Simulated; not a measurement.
Atomic calculation for Ca²⁺

System: the Ca²⁺ ion in the configuration [Ar].
Method: non-relativistic Kohn-Sham, PBE, spin-polarised, spherical densities, point nucleus (the in-house radial solver).

### Input
```
Z 20
configuration [Ar]
relativity non-relativistic
functional pbe,pbe
spin polarised
nucleus point
```

Energies in input and log are in hartree, lengths in bohr.

### Log
```
1s      1   1.0000        -144.91905933
2s      1   1.0000         -15.65772685
2p      1   3.0000         -12.85730464
3s      1   1.0000          -2.27012441
3p      1   3.0000          -1.58232721
1s      2   1.0000        -144.91905933
2s      2   1.0000         -15.65772685
2p      2   3.0000         -12.85730464
3s      2   1.0000          -2.27012441
3p      2   3.0000          -1.58232721
Etot -676.6851647311998
Ekin 676.0328429128401
Encl -1592.0349474773316
Eh 274.79445638480104
Exc -35.477516551509495
err 2.947065571642969e-09
it 14
```

### Slater integrals of the outer shells (hartree)

```csv
integral,value
"F0(3p,3p)",0.7178
"F2(3p,3p)",0.3611
"F0(3p,3s)",0.7462
"G1(3p,3s)",0.4965
"F0(3p,2p)",0.9774
"F2(3p,2p)",0.1805
"G0(3p,2p)",0.0709
"G2(3p,2p)",0.0727
"F0(3p,2s)",0.9620
"G1(3p,2s)",0.0543
"F0(3s,3s)",0.7783
"F0(3s,2p)",1.0354
"G1(3s,2p)",0.0813
"F0(3s,2s)",1.0226
```

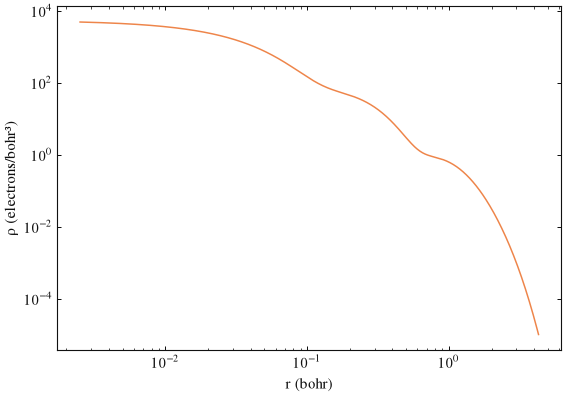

The electron density ρ(r) on a logarithmic scale. The density falls from 4800 electrons/bohr³ at the inner end (r = 0.0025 bohr) to 0.001 at r = 2.99 bohr, a common measure of the size of an atom or ion. At the nucleus d ln ρ/dr is −40 per bohr, near the cusp value −2Z = −40. The steps in the slope mark the shells; the radial density has its minima at 0.12 and 0.67 bohr.

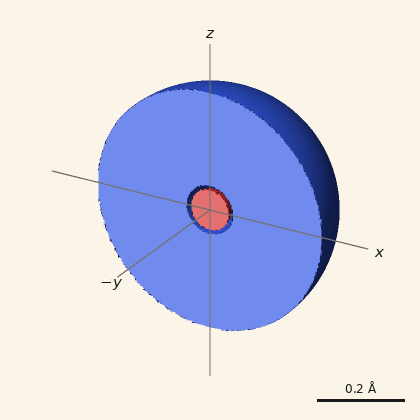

The 2s orbital. The surface of constant |ψ| that holds about 90 % of the electron is drawn, blue where ψ is positive and red where it is negative, with the half in front of the xz plane cut away and the cut face painted. The radial function comes from the spherical calculation and is multiplied by a real spherical harmonic; the overall sign is chosen so that the largest lobe of P(r) is positive. It has no angular node and 1 radial node, at r = 0.105 bohr. The outermost maximum of P² lies at 0.302 bohr, ⟨r⟩ = 0.367 bohr, 90 % of the charge lies within 0.571 bohr, and the eigenvalue is −426.1 eV, with 2 electrons in the shell.

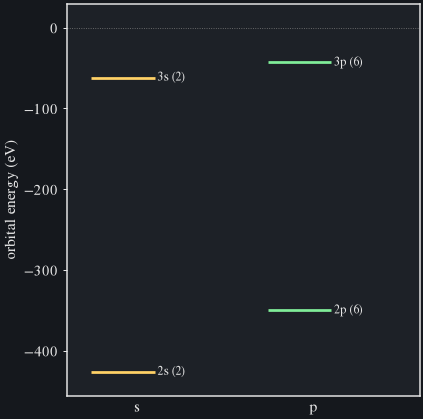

The outer levels are drawn by angular momentum (occupations in brackets). The highest occupied level is 3p at −43.1 eV. The highest 3 occupied levels, from the top down, are 3p (−43.1 eV), 3s (−61.8 eV), 2p (−349.9 eV).

### Results in brief

| quantity | value |
| --- | --- |
| outcome | converged |
| total energy | −676.685165 hartree |
| kinetic energy | 676.032843 hartree |
| electron–nucleus energy | −1592.0349 hartree |
| Hartree energy | 274.794456 hartree |
| exchange–correlation energy | −35.477517 hartree |
| radius at density 0.001 e/bohr³ | 2.99 bohr |
| SCF iterations | 14 |
| hardware | 1 CPU thread, shared host |

Cost: the run behind this took 0.2 s of wall time on one thread (processor not recorded).
